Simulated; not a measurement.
**Single-point calculation of Ir**

The run: single-point calculation of Ir (I4₁/amd, 2 atoms in the cell). Method and program: DFT, PBE, all-electron LAPW, scalar-relativistic.

It belongs to a series of runs on one base structure; here: volume scaled by 0.45, LAPW.

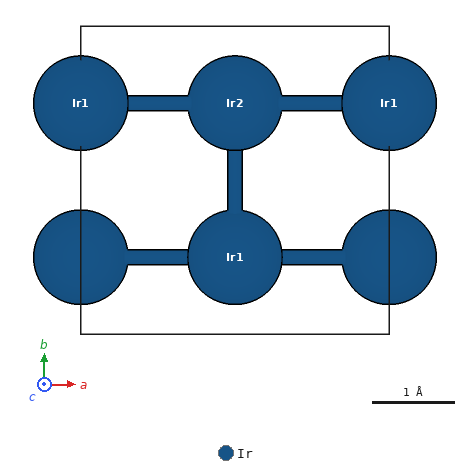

Fig. 1: The structure (ball-and-stick view of the cell 2 times as large as that of the calculation, set on its symmetry axes, along the c axis; atoms are numbered from 1 in the order of the input). Near neighbours in the crystal (not all of them lie inside the picture): Ir has 6 Ir at 1.95 to 2.06 Å.

**Input**
```yaml
crystal:
  lattice:
    - [-1.8832542179, 1.8832542179, 1.0288025491]
    - [1.8832542179, -1.8832542179, 1.0288025491]
    - [1.8832542179, 1.8832542179, -1.0288025491]
  atoms:
    - { symbol: Ir, position: [-0.375, -0.125, -0.25] }
    - { symbol: Ir, position: [0.375, 0.125, 0.25] }
kpoints:
  mp_grid: { grid: [18, 18, 18] }
  band_path:
    path:
      - [0.0, 0.0, 0.0]
      - [0.0, 0.0, 0.5]
      - [-0.5, 0.5, 0.5]
      - [0.0, 0.0, 0.0]
      - [0.3246081334, 0.3246081334, -0.3246081334]
      - [-0.3246081334, 0.6753918666, 0.3246081334]
      - [-0.5, 0.5, 0.5]
      - [0.0, 0.0, 0.5]
      - [0.25, 0.25, 0.25]
    npoints: 8
scf:
  occupations: { method: fermi_dirac, width: 0.05 }
hamiltonian:
  xc: pbe
  pseudopotentials: { kind: all_electron, lapw: { basis_error: 0.001 } }
output:
  forces: true
  stress: true
  eigenvalues: true
  populations: true
  dos: { projected: true, de: 0.2, e_range: [-14, 8] }
```

Run on 1 thread of Arm Neoverse V1, 24 GiB of memory available, shared host.

Launched with:
```bash
dft run input.yaml --threads 1 --pin off --max-ram 2048MiB --backend cpu --events-out ev --progress --plain --runs-dir out
```

**The program's output**
```
Ir: projections on atomic orbitals take those of the free atom 1s2 2s2 2p6 3s2 3p6 3d10 4s2 4p6 4d10 4f14 5s2 5p6 5d7 6s2, of charge +0.00 (hamiltonian.pseudopotentials.projection_atoms)
LAPW: plane waves up to 13.155 Å⁻¹, error target 1.0e-3 eV per atom; small_component_spin mean_spin; Ir in spheres of 0.976 Å, 49 of its electrons in bands, Dirac shells [] (how accurate: hamiltonian.pseudopotentials.lapw.basis_error, Limitations)
Engine: dft, aarch64-unknown-linux-gnu
Pseudopotentials: kind: all_electron
Pseudopotential: Ir, LAPW, valence charge 49, lapw/all_electron/scalar/gaussian/Ir, Koelling and Harmon's equation, gaussian nucleus
Functional definition: PBE
  parameter kappa = 0.804
  parameter beta = 0.06672455060314922
  exchange = pbe_x(kappa = kappa, mu = beta*pi^2/3)
  correlation = pbe_c(beta = beta)
Error: memory limit exceeded: the `scf loop` phase needs 2.42 GiB against the run's memory maximum of 2.00 GiB; largest carriers: full-potential states 0.84 GiB, full-potential basis 0.71 GiB, wavefunctions 0.42 GiB, unmodelled-tail allowance 0.28 GiB, full-potential band sums 0.11 GiB; a smaller basis.ecutwfc or, where none is typed, a larger hamiltonian.pseudopotentials.lapw.basis_error lowers the `full-potential` rows, and so do fewer k-points and bands; a later phase of this entry needs more than this one; a spill directory would not be enough: with 480 of 480 wavefunction blocks spilled the largest phase would still need 2.01 GiB
with nothing else changed it takes a maximum of at least 2.43 GiB, with nothing to spare, and 2.67 GiB leaves up to a tenth: --max-ram 2.67GiB where that set the maximum, else more of the term that did, and with no share typed, where 2.67 GiB is over 0.88 of the host's memory or its container's limit, a share of 0.88 or more that holds the maximum too (--max-ram-frac F), where one does; The budget is ten elevenths of this run's memory maximum, which was set by `override`, `--max-ram`. Only more of that lifts it, as far as the next of its terms, where there is one: `probe`, the memory found free on the host or within its container's limit (plus what this process already holds); `hard-limit-fraction`, `--max-ram-frac`'s share of the host's memory or its container's limit, at most the whole. Or run on fewer --threads (every phase holds memory for each worker), or reduce the deck (k-points, bands, cutoff, basis.xc_grid; a resume cannot: its deck is fixed); --dry-run prints the memory plan (there is none under scf.eigensolver.kind: dense, nor of a phonons: deck that is refused for the q-mesh of its integrals; under relax.cell it leaves out what runs after the relaxation; the manual's page Python interface lists what else it leaves out, under The engine at run.memory_plan())
```

**What the run reported**

| quantity | value |
| --- | --- |
| outcome | refused by the program |
| space group (tolerance 0.01 Å) | I4₁/amd (141) |

**What went wrong**

The program refused the input: “memory limit exceeded: the `scf loop` phase needs 2.42 GiB against the run's memory maximum of 2.00 GiB; largest carriers: full-potential states 0.84 GiB, full-potential basis 0.71 GiB, wavefunctions 0.42 GiB, unmodelled-tail allowance 0.28 GiB, full-potential band sums 0.11 GiB …”

Run time: the run behind this (2 atoms in its input) lasted 1.7 s of wall time on one thread of Arm Neoverse V1. The machine was shared, so the time is rough. The program was a development build.
